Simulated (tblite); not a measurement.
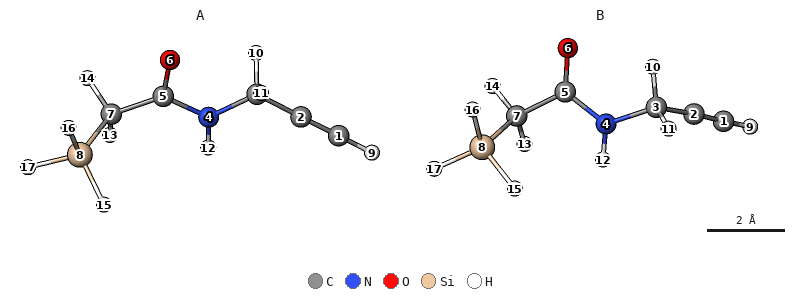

Two geometries of C5H9NOSi, drawn at one scale. One is the start of a relaxation, the other its converged end. The picture is a ball-and-stick view, seen at a tilt.

The calculation used tblite, GFN2-xTB geometry optimisation, gas phase. 

Which geometry has the lower energy?

Answer. Structure B is the relaxed one. The atom that moves furthest after the best rigid fit is H9 (1.13 Å). Largest moves by element: H 1.13 Å, C 0.66 Å, O 0.65 Å, N 0.49 Å, Si 0.21 Å. Some distances before and after: C7–Si8 1.838 → 1.910 Å, N4–C5 1.423 → 1.357 Å, C5–O6 1.274 → 1.214 Å, C7–H14 1.132 → 1.089 Å. Bond angles that change, for instance: N4–C5–C7 123.3° → 114.2°, H16–Si8–H17 103.6° → 111.1°, N4–C5–O6 115.5° → 122.2°. Groups turn about C3–N4 by about 60°. Over 194 geometry steps the energy falls by 15.3 kcal/mol.

Cost: the GFN2-xTB geometry optimisation behind this (17 atoms in its input) took 4.4 s (wall time) on one thread of AMD EPYC, with a peak memory of 0.18 GiB. The host was shared with other jobs.
